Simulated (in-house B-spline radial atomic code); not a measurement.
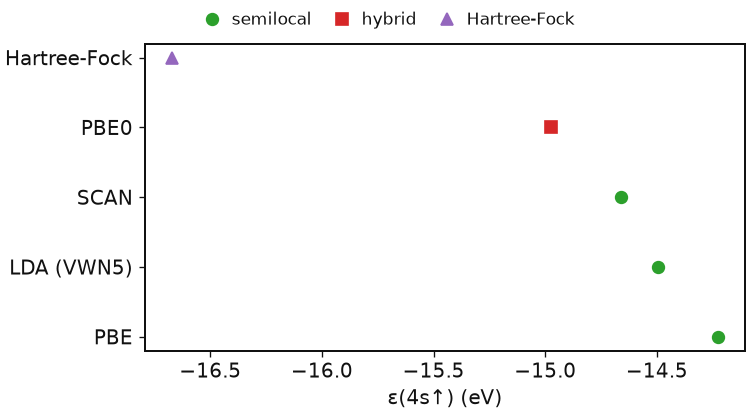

System: the zinc ion Zn⁺, configuration [Ar] 3d10 4s1 (high spin). All runs are non-relativistic, spin-polarised and spherical, computed with an in-house B-spline radial code. Hartree-Fock is the average over the configuration. The plot shows the eigenvalue (eV) of the 4s up orbital by 5 methods.

Question: Rank the methods.

Answer: The deepest is Hartree-Fock (−16.7) and the shallowest PBE (−14.2), a spread of 2.45 eV. In order (eV): Hartree-Fock (−16.7), PBE0 (−15.0), SCAN (−14.7), LDA (VWN5) (−14.5), PBE (−14.2). On the whole, exact exchange removes self-interaction and deepens occupied levels.

Run times: 5 timed runs behind this took 0.21 to 0.46 s of wall time each (median 0.33 s), on one thread (processor not recorded).
